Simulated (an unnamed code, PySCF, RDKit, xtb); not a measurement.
# C4H7Cl: from the formula to a structure, part 2 of 3

Given the formula C4H7Cl and nothing else, which arrangement of the atoms is the most stable in the gas at 298.15 K, and what are its properties?

xtb, the unnamed code and PySCF; isolated molecules. The steps go on from the part before.

### 6 The relaxed candidates

```csv
label,spin,r2SCAN-D4/def2-SVP (kcal/mol),"PBE0-D3(BJ)/def2-SVP, relaxed (kcal/mol)",time
c485a,singlet,0.0,0.0,37 s
c292a,singlet,1.5,1.4,28 s
c390a,singlet,1.8,1.8,23 s
c842a,singlet,3.9,3.7,53 s
c971b,singlet,3.8,3.9,30 s
c910a,singlet,5.4,4.9,68 s
```

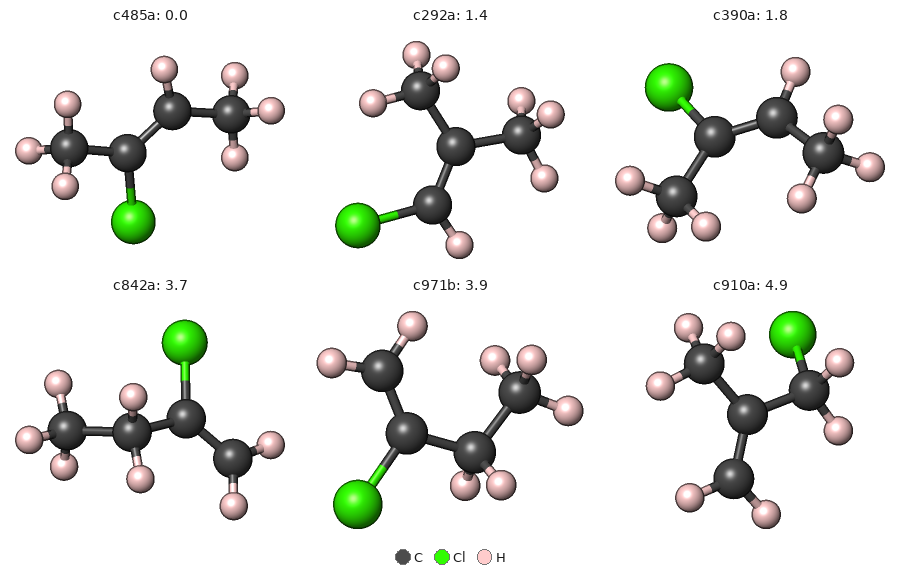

The relaxed structures, with energies at PBE0-D3(BJ)/def2-SVP in kcal/mol.

### 7 Vibrations and thermal terms

The lowest few in one piece go on as finalists (c971b, c910a drop out). Harmonic vibrations at PBE0-D3(BJ)/def2-SVP test each finalist and give the zero-point energy and the thermal terms. The first, c485a:

File input.yaml:

```yaml
crystal:
  periodic: [false, false, false]
  atoms:
    - {symbol: C, position_ang: [-0.622234, 1.611957, -0.442880]}
    - {symbol: C, position_ang: [-0.163702, 0.272442, 0.015509]}
    - {symbol: C, position_ang: [0.238015, -0.755224, -0.740109]}
    - {symbol: C, position_ang: [0.691520, -2.085199, -0.242335]}
    - {symbol: Cl, position_ang: [0.270613, -0.626707, -2.484989]}
    - {symbol: H, position_ang: [-0.595874, 1.692384, -1.537475]}
    - {symbol: H, position_ang: [0.010123, 2.409728, -0.019345]}
    - {symbol: H, position_ang: [-1.652133, 1.812095, -0.103658]}
    - {symbol: H, position_ang: [-0.147718, 0.090983, 1.096537]}
    - {symbol: H, position_ang: [0.654083, -2.118689, 0.855527]}
    - {symbol: H, position_ang: [0.055688, -2.890362, -0.643449]}
    - {symbol: H, position_ang: [1.722893, -2.293631, -0.568367]}
basis:
  gaussian: {orbitals: def2-SVP}
hamiltonian: {xc: pbe0, dispersion: d3bj}
scf: {lower_state_search: "off"}
phonons: {}
```

Run with:

```sh
dft run input.yaml --threads 2 --pin off --max-ram 4350MiB --events-out events.jsonl --progress --plain --runs-dir runs
```

Log (excerpt; [...] marks lines left out):

```text
Warning: RAYON_NUM_THREADS=2 ignored (pool sized by the plan → 2); use --threads N
Functional definition: PBE0
  name "PBE0"
[...]
1225 factors; integrals over basis functions are off by at most 4.3e-4 eV
[...]
mean field -16768.33570230 eV, -616.2249710734 hartree, gradient 4.0e-6 eV, S^2 0.000000; 0 other end points of the search recorded, 0 dependent functions left out
[...]
Atom 11 at     1.722893    -2.293631    -0.568367 Å, force     0.000177    -0.000106     0.000065 eV/Å
Dipole moment:    -0.008642    -0.015843     0.314158 e Å
Vibrations: 122.01 195.35 238.68 253.40 343.86 483.53 531.78 635.02 823.47 912.52 1026.51 1046.74 1054.95 1131.88 1174.39 1300.13 1391.15 1394.42 1437.79 1448.84 1456.18 1459.47 1774.84 3050.95 3055.49 3124.72 3141.07 3170.00 3173.18 3185.36 cm⁻¹, zero-point energy 2.698992 eV
Checks for a lower state left out: stability, starts, cluster_reference, orbital_swaps, neighbouring_geometries, increment
```

It took 5 min on 2 threads of Intel Xeon at 2.50GHz (Skylake/Cascade Lake), shared host.

### 8 Zero-point energy and free-energy terms

At 298.15 K and 1 atm, ideal gas, rigid rotor and harmonic oscillator:

```csv
label,SMILES,spin,point group,lowest mode (cm⁻¹),zero-point (kcal/mol),G − E (kcal/mol)
c485a,C/C=C(/C)Cl,singlet,Cs,122,62.2,43.4
c292a,CC(C)=CCl,singlet,Cs,126,62.2,43.4
c390a,C/C=C(\C)Cl,singlet,Cs,137,62.2,43.4
c842a,C=C(Cl)CC,singlet,C1,95,62.6,43.5
```

Chiral structures get −RT ln 2 for their mirror image.

### 9 Energies at the top level

Single points at CCSD(T)/def2-SVP + MP2/def2-TZVPP - MP2/def2-SVP on the refined geometries decide the order.

c485a, CCSD(T)/def2-SVP:

File input.yaml:

```yaml
basis:
  gaussian:
    orbitals: def2-SVP
crystal:
  periodic: [false, false, false]
  atoms:
    - symbol: C
      position_ang: [-0.622234, 1.611957, -0.442880]
    - symbol: C
      position_ang: [-0.163702, 0.272442, 0.015509]
    - symbol: C
      position_ang: [0.238015, -0.755224, -0.740109]
    - symbol: C
      position_ang: [0.691520, -2.085199, -0.242335]
    - symbol: Cl
      position_ang: [0.270613, -0.626707, -2.484989]
    - symbol: H
      position_ang: [-0.595874, 1.692384, -1.537475]
    - symbol: H
      position_ang: [0.010123, 2.409728, -0.019345]
    - symbol: H
      position_ang: [-1.652133, 1.812095, -0.103658]
    - symbol: H
      position_ang: [-0.147718, 0.090983, 1.096537]
    - symbol: H
      position_ang: [0.654083, -2.118689, 0.855527]
    - symbol: H
      position_ang: [0.055688, -2.890362, -0.643449]
    - symbol: H
      position_ang: [1.722893, -2.293631, -0.568367]
correlation:
  method: ccsd_t
  frozen_orbitals: {Cl: 5, H: 0, C: 1}
```

Run with:

```sh
dft run input.yaml --threads 2 --pin off --max-ram 4350MiB --events-out events.jsonl --progress --plain --runs-dir runs
```

Log (excerpt; [...] marks lines left out):

```text
Warning: RAYON_NUM_THREADS=2 ignored (pool sized by the plan → 2); use --threads N
Functional definition: HF
  name "HF"
[...]
1111 factors; integrals over basis functions are off by at most 1.6e-3 eV
[...]
mean field -16728.81141249 eV, -614.7724802135 hartree, gradient 1.7e-6 eV, S^2 0.000000; 0 other end points of the search recorded, 0 dependent functions left out
9 core orbitals not correlated: weight in the atoms' cores, before any rotation towards them, 1.000 or more for the frozen orbitals, at most 0.000 for the correlated occupied ones
reference -16728.81141249 eV, -614.7724802135 hartree; 15, 15 occupied and 85, 85 virtual orbitals, 1111 factors
second order -18.83518862 eV of doubles, -0.00000000 eV of singles
cycle   1  -19.78896873 eV  change   -9.5e-1 eV  update   9.2e-2
[...]
cycle   8  -20.40156379 eV  change   -1.3e-5 eV  update   2.2e-5
perturbative correction -0.66022007 eV, -0.0242626402 hartree
Total energy: -16749.87319636 eV, -615.5464864943 hartree
```

Run time: 16 s. Hardware: 2 threads of Intel Xeon at 2.50GHz (Skylake/Cascade Lake), shared host; peak memory 0.54 GiB.

### 10 c485a at MP2/def2-TZVPP

File input.yaml:

```yaml
crystal:
  periodic: [false, false, false]
  atoms:
    - {symbol: C, position_ang: [-0.622234, 1.611957, -0.442880]}
    - {symbol: C, position_ang: [-0.163702, 0.272442, 0.015509]}
    - {symbol: C, position_ang: [0.238015, -0.755224, -0.740109]}
    - {symbol: C, position_ang: [0.691520, -2.085199, -0.242335]}
    - {symbol: Cl, position_ang: [0.270613, -0.626707, -2.484989]}
    - {symbol: H, position_ang: [-0.595874, 1.692384, -1.537475]}
    - {symbol: H, position_ang: [0.010123, 2.409728, -0.019345]}
    - {symbol: H, position_ang: [-1.652133, 1.812095, -0.103658]}
    - {symbol: H, position_ang: [-0.147718, 0.090983, 1.096537]}
    - {symbol: H, position_ang: [0.654083, -2.118689, 0.855527]}
    - {symbol: H, position_ang: [0.055688, -2.890362, -0.643449]}
    - {symbol: H, position_ang: [1.722893, -2.293631, -0.568367]}
basis:
  gaussian:
    orbitals: def2-TZVPP
correlation:
  method: mp2
  frozen_orbitals: {Cl: 5, H: 0, C: 1}
```

Run with:

```sh
dft run input.yaml --threads 2 --pin off --max-ram 4350MiB --events-out events.jsonl --progress --plain --runs-dir runs
```

Log (excerpt; [...] marks lines left out):

```text
Warning: RAYON_NUM_THREADS=2 ignored (pool sized by the plan → 2); use --threads N
[... 2 set-up lines as earlier in the session ...]
[...]
1545 factors; integrals over basis functions are off by at most 1.1e-3 eV
[...]
mean field -16737.76022933 eV, -615.1013431667 hartree, gradient 6.8e-6 eV, S^2 0.000000; 0 other end points of the search recorded, 0 dependent functions left out
9 core orbitals not correlated: weight in the atoms' cores, before any rotation towards them, 1.000 or more for the frozen orbitals, at most 0.000 for the correlated occupied ones
reference -16737.76022933 eV, -615.1013431667 hartree; 15, 15 occupied and 240, 240 virtual orbitals, 1545 factors
second order -23.61327446 eV of doubles, -0.00000000 eV of singles
Total energy: -16761.37350379 eV, -615.9691149973 hartree
```

It took 14 s on 2 threads of Intel Xeon at 2.50GHz (Skylake/Cascade Lake), shared host; peak memory 0.66 GiB.

### 11 c292a at CCSD(T)/def2-SVP

File input.yaml:

```yaml
crystal:
  periodic: [false, false, false]
  atoms:
    - {symbol: C, position_ang: [-0.065686, 0.948649, 0.401394]}
    - {symbol: C, position_ang: [0.203651, -0.274505, -0.422907]}
    - {symbol: C, position_ang: [-0.989096, -1.026837, -0.917894]}
    - {symbol: C, position_ang: [1.469359, -0.631338, -0.674098]}
    - {symbol: Cl, position_ang: [1.935782, -2.012876, -1.606864]}
    - {symbol: H, position_ang: [-0.653388, 0.691723, 1.298823]}
    - {symbol: H, position_ang: [-0.663383, 1.679052, -0.169645]}
    - {symbol: H, position_ang: [0.859897, 1.443282, 0.727633]}
    - {symbol: H, position_ang: [-1.612033, -1.360871, -0.071340]}
    - {symbol: H, position_ang: [-0.703207, -1.904943, -1.510127]}
    - {symbol: H, position_ang: [-1.624834, -0.374627, -1.539787]}
    - {symbol: H, position_ang: [2.324643, -0.064089, -0.300573]}
basis:
  gaussian:
    orbitals: def2-SVP
correlation:
  method: ccsd_t
  frozen_orbitals: {Cl: 5, H: 0, C: 1}
```

Run with:

```sh
dft run input.yaml --threads 2 --pin off --max-ram 4350MiB --events-out events.jsonl --progress --plain --runs-dir runs
```

Log (excerpt; [...] marks lines left out):

```text
Warning: RAYON_NUM_THREADS=2 ignored (pool sized by the plan → 2); use --threads N
[... 2 set-up lines as earlier in the session ...]
[...]
1112 factors; integrals over basis functions are off by at most 1.1e-3 eV
[...]
mean field -16728.75518179 eV, -614.7704137732 hartree, gradient 2.3e-6 eV, S^2 0.000000; 0 other end points of the search recorded, 0 dependent functions left out
9 core orbitals not correlated: weight in the atoms' cores, before any rotation towards them, 1.000 or more for the frozen orbitals, at most 0.000 for the correlated occupied ones
reference -16728.75518179 eV, -614.7704137732 hartree; 15, 15 occupied and 85, 85 virtual orbitals, 1112 factors
second order -18.83165733 eV of doubles, -0.00000000 eV of singles
cycle   1  -19.79228904 eV  change   -9.6e-1 eV  update   9.3e-2
[...]
cycle   9  -20.40605891 eV  change    8.9e-6 eV  update   1.7e-5
perturbative correction -0.66053856 eV, -0.0242743442 hartree
Total energy: -16749.82177926 eV, -615.5445969507 hartree
```

Wall time 16 s (2 threads of Intel Xeon at 2.50GHz (Skylake/Cascade Lake), shared host); peak memory 0.54 GiB.

### 12 The ranking

Energies in kcal/mol from c485a; G adds the thermal terms to the CCSD(T)/def2-SVP + MP2/def2-TZVPP - MP2/def2-SVP energy. The columns left of the relaxed level are at the tight-binding geometries.

```csv
label,SMILES,spin,GFN2-xTB,HF/STO-3G,r2SCAN-D4/def2-SVP,PBE0-D3(BJ)/def2-SVP,HF/def2-SVP,MP2/def2-SVP,CCSD(T)/def2-SVP + MP2/def2-TZVPP - MP2/def2-SVP,G,share at equilibrium,T1
c485a,C/C=C(/C)Cl,singlet,0.0,0.0,0.0,0.0,0.0,0.0,0.0,0.0,75.4 %,0.009
c292a,CC(C)=CCl,singlet,0.8,0.8,1.5,1.4,1.3,1.4,0.9,0.9,16.7 %,0.010
c390a,C/C=C(\C)Cl,singlet,0.9,1.2,1.8,1.8,1.7,1.9,1.4,1.4,6.7 %,0.009
c842a,C=C(Cl)CC,singlet,3.5,3.8,3.9,3.7,2.7,2.6,2.3,2.5,1.2 %,0.009
```

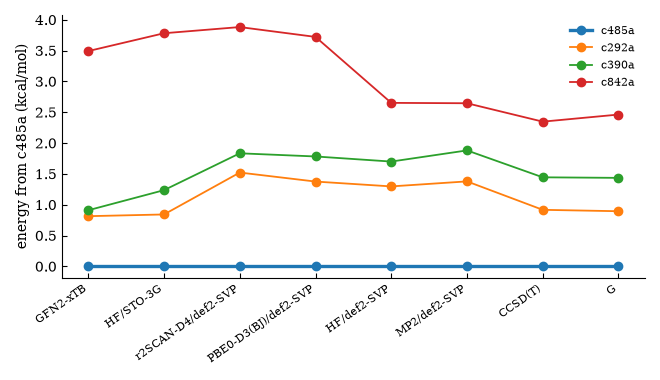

The finalists at each level, measured from c485a.

Lowest found: c485a, `C/C=C(/C)Cl`, a singlet of point group Cs. Bond lengths: C1–C2 1.488 Å, C2–C3 1.337 Å, C3–C4 1.491 Å, C3–Cl5 1.750 Å, C1–H6 1.098 Å, C1–H7 1.103 Å, C1–H8 1.103 Å, C2–H9 1.096 Å, C4–H10 1.099 Å, C4–H11 1.102 Å, C4–H12 1.102 Å. Some angles: C1–C2–C3 127.6°, C2–C3–C4 126.0°, C2–C3–Cl5 120.8°, C4–C3–Cl5 113.1°, C1–C2–H9 117.2°, C3–C2–H9 115.2°, C2–C1–H6 111.4°, C2–C1–H7 110.9°, C2–C1–H8 110.9°, C3–C4–H10 110.5°.

```xyz
12

C    -0.6222    1.6120   -0.4429
C    -0.1637    0.2724    0.0155
C     0.2380   -0.7552   -0.7401
C     0.6915   -2.0852   -0.2423
Cl    0.2706   -0.6267   -2.4850
H    -0.5959    1.6924   -1.5375
H     0.0101    2.4097   -0.0193
H    -1.6521    1.8121   -0.1037
H    -0.1477    0.0910    1.0965
H     0.6541   -2.1187    0.8555
H     0.0557   -2.8904   -0.6434
H     1.7229   -2.2936   -0.5684
```

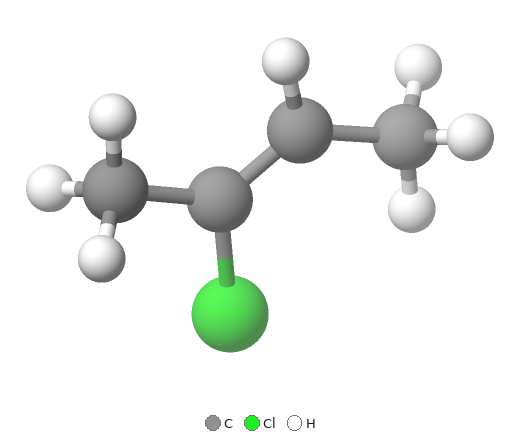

The lowest structure found, seen from a chosen angle (carbon grey, chlorine green, hydrogen white).

### 13 Density, orbitals and dipole (PBE0/def2-TZVPD)

File input.yaml:

```yaml
crystal:
  periodic: [false, false, false]
  atoms:
    - {symbol: C, position_ang: [-0.622234, 1.611957, -0.442880]}
    - {symbol: C, position_ang: [-0.163702, 0.272442, 0.015509]}
    - {symbol: C, position_ang: [0.238015, -0.755224, -0.740109]}
    - {symbol: C, position_ang: [0.691520, -2.085199, -0.242335]}
    - {symbol: Cl, position_ang: [0.270613, -0.626707, -2.484989]}
    - {symbol: H, position_ang: [-0.595874, 1.692384, -1.537475]}
    - {symbol: H, position_ang: [0.010123, 2.409728, -0.019345]}
    - {symbol: H, position_ang: [-1.652133, 1.812095, -0.103658]}
    - {symbol: H, position_ang: [-0.147718, 0.090983, 1.096537]}
    - {symbol: H, position_ang: [0.654083, -2.118689, 0.855527]}
    - {symbol: H, position_ang: [0.055688, -2.890362, -0.643449]}
    - {symbol: H, position_ang: [1.722893, -2.293631, -0.568367]}
basis:
  gaussian:
    orbitals: def2-TZVPD
hamiltonian:
  xc: {name: PBE0}
output: {forces: true, orbitals: {seedname: orbitals}}
```

Run with:

```sh
dft run input.yaml --threads 2 --pin off --max-ram 4350MiB --events-out events.jsonl --progress --plain --runs-dir runs
```

Log (excerpt; [...] marks lines left out):

```text
Warning: RAYON_NUM_THREADS=2 ignored (pool sized by the plan → 2); use --threads N
[... 2 set-up lines as earlier in the session ...]
[...]
1361 factors; their error is unknown
[...]
mean field -16777.23120424 eV, -616.5518747401 hartree, gradient 4.2e-5 eV, S^2 0.000000; 0 other end points of the search recorded, 0 dependent functions left out
[...]
reference -16777.23125215 eV, -616.5518765008 hartree; 24, 24 occupied and 233, 233 virtual orbitals, 1361 factors
[...]
Atom 7 at    -1.652133     1.812095    -0.103658 Å, force     0.245071    -0.057453    -0.078537 eV/Å
Atom 8 at    -0.147718     0.090983     1.096537 Å, force    -0.002933     0.044152    -0.286979 eV/Å
Atom 9 at     0.654083    -2.118689     0.855527 Å, force     0.001693     0.027851    -0.260158 eV/Å
Atom 10 at     0.055688    -2.890362    -0.643449 Å, force     0.153292     0.196960     0.102845 eV/Å
Atom 11 at     1.722893    -2.293631    -0.568367 Å, force    -0.250978     0.052058     0.084670 eV/Å
Dipole moment:    -0.015447    -0.000726     0.346270 e Å
```

It took 17 s on 2 threads of Intel Xeon at 2.50GHz (Skylake/Cascade Lake), shared host; peak memory 0.75 GiB.

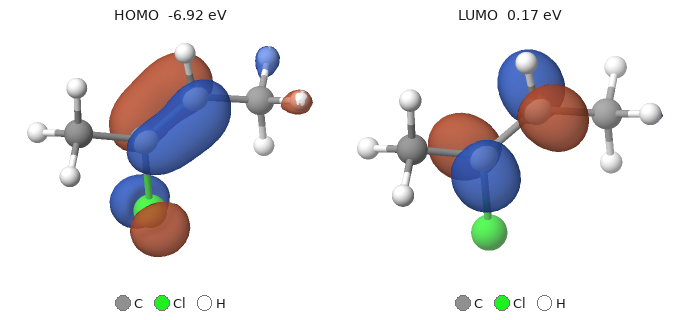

Frontier orbitals of this run, surfaces at ±0.2 Å^-3/2.

[end of part 2 of 3]
